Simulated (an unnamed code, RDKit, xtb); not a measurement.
# Isomers of C4H7FOS2, a sample narrowed down, part 2 of 2

A sample of isomers of C4H7FOS2 is drawn. Aim: find which of them has the lowest free energy at 298.15 K, then its properties. The sample is small against all isomers, and the most stable one of this formula need not be in it.

xtb, the unnamed code and PySCF; isolated molecules. Earlier steps stand in the parts before.

### 9 The final energy

Single points at CCSD(T)/def2-SVP + MP2/def2-TZVPP - MP2/def2-SVP on the refined geometries decide the order.

c375c, CCSD(T)/def2-SVP:

input.yaml

```yaml
crystal:
  periodic: [false, false, false]
  atoms:
    - {symbol: C, position_ang: [-0.023294, -0.857948, 0.065570]}
    - {symbol: C, position_ang: [0.004083, 0.161193, -1.041228]}
    - {symbol: C, position_ang: [1.358514, 0.471277, -1.641998]}
    - {symbol: C, position_ang: [-0.000589, 3.419769, 0.415509]}
    - {symbol: F, position_ang: [0.502757, 3.587581, 1.663670]}
    - {symbol: O, position_ang: [-0.981267, 0.754679, -1.412691]}
    - {symbol: S, position_ang: [2.260995, 1.630025, -0.548735]}
    - {symbol: S, position_ang: [1.273250, 3.409648, -0.866117]}
    - {symbol: H, position_ang: [-1.019849, -0.887912, 0.522486]}
    - {symbol: H, position_ang: [0.222418, -1.852706, -0.340665]}
    - {symbol: H, position_ang: [0.736836, -0.618127, 0.825023]}
    - {symbol: H, position_ang: [2.007437, -0.417691, -1.693164]}
    - {symbol: H, position_ang: [1.245074, 0.917374, -2.639135]}
    - {symbol: H, position_ang: [-0.640812, 4.278984, 0.146648]}
    - {symbol: H, position_ang: [-0.591833, 2.493984, 0.370913]}
basis:
  gaussian:
    orbitals: def2-SVP
correlation:
  method: ccsd_t
  frozen_orbitals: {F: 1, C: 1, H: 0, O: 1, S: 5}
```

On the command line:

```console
$ dft run input.yaml --threads 4 --pin off --max-ram 7830MiB --events-out events.jsonl --progress --plain --runs-dir runs
```

What it wrote, shortened:

```text
Warning: RAYON_NUM_THREADS=4 ignored (pool sized by the plan → 4); use --threads N
Functional definition: HF
  name "HF"
[...]
1524 factors; integrals over basis functions are off by at most 1.6e-3 eV
[...]
mean field -30596.04706092 eV, -1124.3839907434 hartree, gradient 2.7e-6 eV, S^2 0.000000; 0 other end points of the search recorded, 0 dependent functions left out
16 core orbitals not correlated: weight in the atoms' cores, before any rotation towards them, 1.000 or more for the frozen orbitals, at most 0.000 for the correlated occupied ones
reference -30596.04706092 eV, -1124.3839907434 hartree; 24, 24 occupied and 115, 115 virtual orbitals, 1524 factors
second order -31.86981337 eV of doubles, -0.00000000 eV of singles
cycle   1  -32.71556306 eV  change   -8.5e-1 eV  update   1.4e-1
[...]
cycle  10  -33.77571341 eV  change    1.1e-5 eV  update   4.1e-5
perturbative correction -1.06211223 eV, -0.0390319044 hartree
Total energy: -30630.88488656 eV, -1125.6642572217 hartree
```

Wall time 41 s (4 threads of Arm Neoverse V2, shared host); peak memory 1.5 GiB.

### 10 c375c at MP2/def2-TZVPP

input.yaml, as its differences from that of step 9:

```diff
@@ -19,6 +19,3 @@
 basis:
-  gaussian:
-    orbitals: def2-SVP
-correlation:
-  method: ccsd_t
-  frozen_orbitals: {F: 1, C: 1, H: 0, O: 1, S: 5}
+  gaussian: {orbitals: def2-TZVPP}
+correlation: {method: mp2, frozen_orbitals: {F: 1, C: 1, H: 0, O: 1, S: 5}}
```

On the command line:

```console
$ dft run input.yaml --threads 4 --pin off --max-ram 7830MiB --events-out events.jsonl --progress --plain --runs-dir runs
```

What it wrote:

```text
Warning: RAYON_NUM_THREADS=4 ignored (pool sized by the plan → 4); use --threads N
Functional definition: HF
  name "HF"
  exchange = exact_x
  correlation = 0
2210 factors; integrals over basis functions are off by at most 1.1e-3 eV
mean field evaluation 1: about -30608.4470 eV, gradient 4.7e1 eV
mean field evaluation 2: about -30608.9554 eV, gradient 4.7e1 eV
mean field evaluation 4: about -30614.2851 eV, gradient 6.4e0 eV
mean field evaluation 8: about -30614.4415 eV, gradient 6.6e-1 eV
mean field evaluation 16: about -30614.4445 eV, gradient 2.1e-6 eV
mean field -30614.44445842 eV, -1125.0600826313 hartree, gradient 2.1e-6 eV, S^2 0.000000; 0 other end points of the search recorded, 0 dependent functions left out
16 core orbitals not correlated: weight in the atoms' cores, before any rotation towards them, 1.000 or more for the frozen orbitals, at most 0.000 for the correlated occupied ones
reference -30614.44445842 eV, -1125.0600826313 hartree; 24, 24 occupied and 328, 328 virtual orbitals, 2210 factors
second order -40.68412190 eV of doubles, -0.00000000 eV of singles
Total energy: -30655.12858032 eV, -1126.5551965344 hartree
```

It took 11 s on 4 threads of Arm Neoverse V2, shared host; peak memory 1.4 GiB.

### 11 c024c at CCSD(T)/def2-SVP

input.yaml

```yaml
crystal:
  periodic: [false, false, false]
  atoms:
    - symbol: C
      position_ang: [-0.547130, -2.653260, -1.803217]
    - symbol: C
      position_ang: [-0.845132, 0.131231, -1.743623]
    - symbol: C
      position_ang: [0.337892, 0.535228, -0.918867]
    - symbol: C
      position_ang: [1.748082, -0.244168, 0.802811]
    - symbol: F
      position_ang: [1.826704, -1.371945, 1.526093]
    - symbol: O
      position_ang: [0.602880, -0.387642, -0.000843]
    - symbol: S
      position_ang: [-0.428314, -1.218275, -2.891679]
    - symbol: S
      position_ang: [1.202033, 1.906523, -1.130326]
    - symbol: H
      position_ang: [-0.320237, -3.528653, -2.427995]
    - symbol: H
      position_ang: [-1.564639, -2.761938, -1.398442]
    - symbol: H
      position_ang: [0.177012, -2.599815, -0.979677]
    - symbol: H
      position_ang: [-1.161024, 0.980307, -2.360879]
    - symbol: H
      position_ang: [-1.679320, -0.181622, -1.094493]
    - symbol: H
      position_ang: [2.637792, -0.126046, 0.161877]
    - symbol: H
      position_ang: [1.631970, 0.632701, 1.461632]
basis:
  gaussian:
    orbitals: def2-SVP
correlation:
  method: ccsd_t
  frozen_orbitals: {F: 1, C: 1, H: 0, O: 1, S: 5}
```

On the command line:

```console
$ dft run input.yaml --threads 4 --pin off --max-ram 7830MiB --events-out events.jsonl --progress --plain --runs-dir runs
```

What it wrote, shortened:

```text
Warning: RAYON_NUM_THREADS=4 ignored (pool sized by the plan → 4); use --threads N
Functional definition: HF
  name "HF"
[...]
1526 factors; integrals over basis functions are off by at most 1.5e-3 eV
[...]
mean field -30595.82637972 eV, -1124.3758808587 hartree, gradient 8.8e-7 eV, S^2 0.000000; 0 other end points of the search recorded, 0 dependent functions left out
16 core orbitals not correlated: weight in the atoms' cores, before any rotation towards them, 1.000 or more for the frozen orbitals, at most 0.000 for the correlated occupied ones
reference -30595.82637972 eV, -1124.3758808587 hartree; 24, 24 occupied and 115, 115 virtual orbitals, 1526 factors
second order -31.95724949 eV of doubles, -0.00000000 eV of singles
cycle   1  -32.70906107 eV  change   -7.5e-1 eV  update   1.4e-1
[...]
cycle  10  -33.78994355 eV  change   -2.6e-5 eV  update   3.2e-5
perturbative correction -1.09026032 eV, -0.0400663276 hartree
Total energy: -30630.70658359 eV, -1125.6577047082 hartree
```

Wall time 42 s (4 threads of Arm Neoverse V2, shared host); peak memory 1.5 GiB.

For c459a the log finds that unrestricted Hartree-Fock orbitals lie lower, a sign to watch the closed-shell reference there.

### 12 Free energies and the winner

Energies in kcal/mol from c375c; G adds the thermal terms to the CCSD(T)/def2-SVP + MP2/def2-TZVPP - MP2/def2-SVP energy. The columns left of the relaxed level are at the tight-binding geometries.

```tsv
label	SMILES	spin	GFN2-xTB	HF/STO-3G	r2SCAN-D4/def2-SVP	PBE0-D3(BJ)/def2-SVP	HF/def2-SVP	MP2/def2-SVP	CCSD(T)/def2-SVP + MP2/def2-TZVPP - MP2/def2-SVP	G	share at equilibrium	T1
c375c	CC(=O)CSSCF	singlet	0.0	0.0	0.0	0.0	0.0	0.0	0.0	0.0	100.0 %	0.013
c024c	CSCC(=S)OCF	singlet	11.0	8.6	4.4	5.4	5.1	3.1	9.0	9.7	< 0.1 %	0.014
c459a	CS[C@H](F)C(=S)CO	singlet	24.9	26.5	14.2	14.9	18.6	12.9	16.2	15.6	< 0.1 %	0.014
```

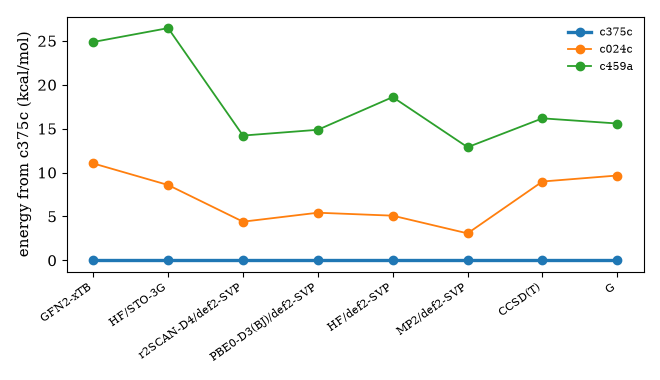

The finalists at each level, measured from c375c.

Lowest found: c375c, `CC(=O)CSSCF`, a singlet. Bond lengths: C1–C2 1.505 Å, C2–C3 1.514 Å, C4–F5 1.356 Å, C2–O6 1.209 Å, C3–S7 1.831 Å, C4–S8 1.807 Å, S7–S8 2.060 Å, C1–H9 1.097 Å, C1–H10 1.102 Å, C1–H11 1.101 Å, C3–H12 1.102 Å, C3–H13 1.098 Å, C4–H14 1.105 Å, C4–H15 1.099 Å. Some angles: C1–C2–C3 116.5°, C1–C2–O6 122.9°, C3–C2–O6 120.5°, C2–C3–S7 109.5°, F5–C4–S8 113.1°, C3–S7–S8 102.6°, C4–S8–S7 103.5°, C2–C1–H9 110.0°, C2–C1–H10 109.6°, C2–C1–H11 110.3°.

```xyz
15

C    -0.0233   -0.8579    0.0656
C     0.0041    0.1612   -1.0412
C     1.3585    0.4713   -1.6420
C    -0.0006    3.4198    0.4155
F     0.5028    3.5876    1.6637
O    -0.9813    0.7547   -1.4127
S     2.2610    1.6300   -0.5487
S     1.2732    3.4096   -0.8661
H    -1.0198   -0.8879    0.5225
H     0.2224   -1.8527   -0.3407
H     0.7368   -0.6181    0.8250
H     2.0074   -0.4177   -1.6932
H     1.2451    0.9174   -2.6391
H    -0.6408    4.2790    0.1466
H    -0.5918    2.4940    0.3709
```

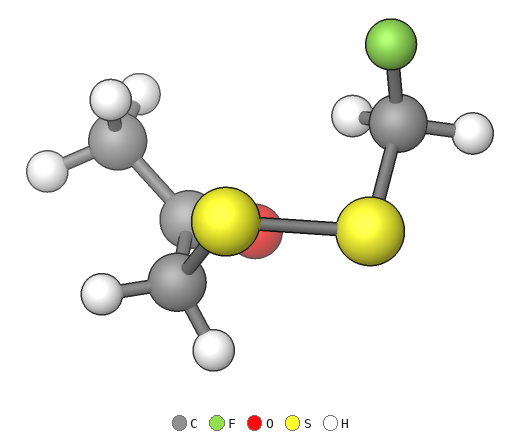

The lowest structure found, seen from a chosen angle (carbon grey, fluorine green, oxygen red, sulfur yellow, hydrogen white).

### 13 Outcome

This closing draws on all 2 parts.

| quantity | value |
| --- | --- |
| lowest structure found | CC(=O)CSSCF, singlet |
| next finalist | CSCC(=S)OCF, singlet, 9.7 kcal/mol higher in G |
| share at equilibrium, among the finalists | 100.0 % |
| funnel | 48 starts, 45 minima at GFN2-xTB, 18 screening runs, 4 relaxed, 3 ranked |

**Reading.** The lowest structure found is `CC(=O)CSSCF`. Among the finalists first place is clear (9.7 kcal/mol); structures outside the list aren't covered. GFN2-xTB, HF/STO-3G, r2SCAN-D4/def2-SVP, PBE0-D3(BJ)/def2-SVP, HF/def2-SVP and MP2/def2-SVP already put its bonding pattern lowest among the structures in one piece. 12 minima inside the window were never screened. Lowest found is not proven lowest: the search is finite, and each finalist counts with one conformer. Only 14 drawn patterns were tried, so whole families of isomers are missing, and the result ranks this sample alone.
